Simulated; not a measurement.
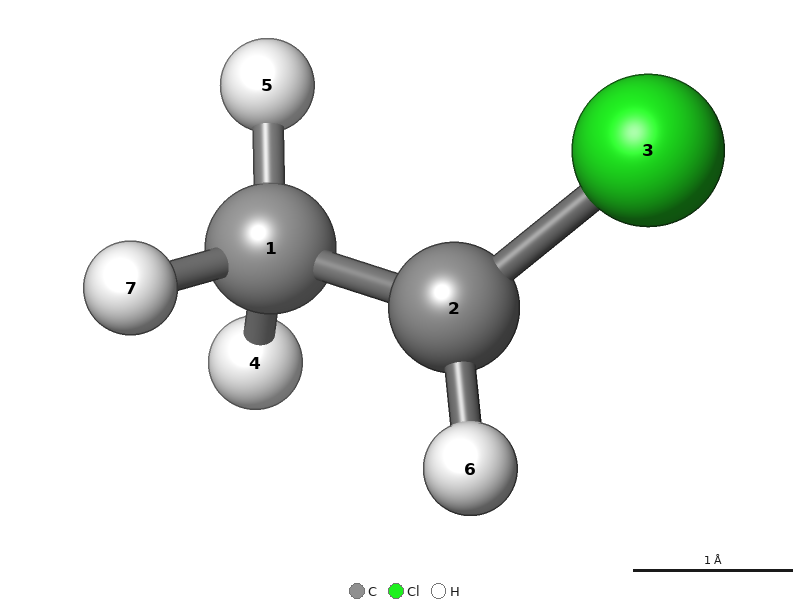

Atoms carry their numbers in the input. Charge +1, singlet. The computed structure is the end point of a PBE0-D4/def2-TZVP optimisation. No frequency run is at hand to confirm it as a minimum.

Give the bond lengths.

```tsv
bond	length (Å)
C1–C2	1.432
C1–H4	1.106
C1–H5	1.087
C1–H7	1.106
C2–Cl3	1.615
C2–H6	1.092
```

Run time: the PBE0-D4/def2-TZVP run behind this (7 atoms in its input) took 9.5 s (wall time) on 2 threads of Arm Neoverse V2. The host was shared with other jobs. The program was a development build.
